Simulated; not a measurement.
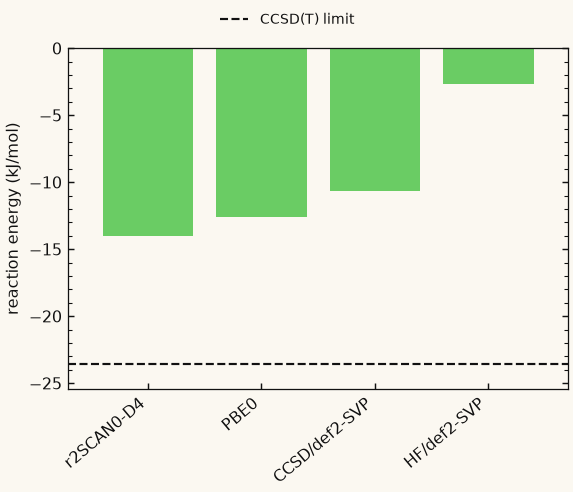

Electronic reaction energy of C₂H₅Cl (CCCl) + H₂Te ([TeH2]) → C₂H₆Te (CC[TeH]) + HCl (Cl) (SMILES in brackets) at several levels (functionals in def2-TZVPP unless a basis is named), isolated molecules at PBE0-D4 triple-zeta geometries, minima by their frequencies, no zero-point or thermal terms. The line is frozen-core CCSD(T) at the basis limit (MP2 extrapolated from triple and quadruple zeta, plus CCSD(T) less MP2 in a smaller set). No dispersion term is added to PBE0. The distance of CCSD/def2-SVP and HF/def2-SVP to the limit includes basis error. Core potentials past Kr.

> What do zero-point energy and temperature add?

Zero-point change 0.3 kJ/mol; at 298.15 K and 1 bar the CCSD(T) limit plus thermal terms gives an enthalpy of reaction of −21.6 and a free energy of −20.4 kJ/mol (harmonic PBE0-D4 modes, ideal gas).

> Which level comes closest to the line (CCSD(T) limit), and which misses most?

Closest r2SCAN0-D4 (−14.0 kJ/mol), against −23.6 kJ/mol; farthest HF/def2-SVP (−2.7 kJ/mol).

Note: outer-core shells are correlated without core-valence functions, which makes the correlated values less sure; spin-orbit coupling is left out, and with Te it can shift these values.
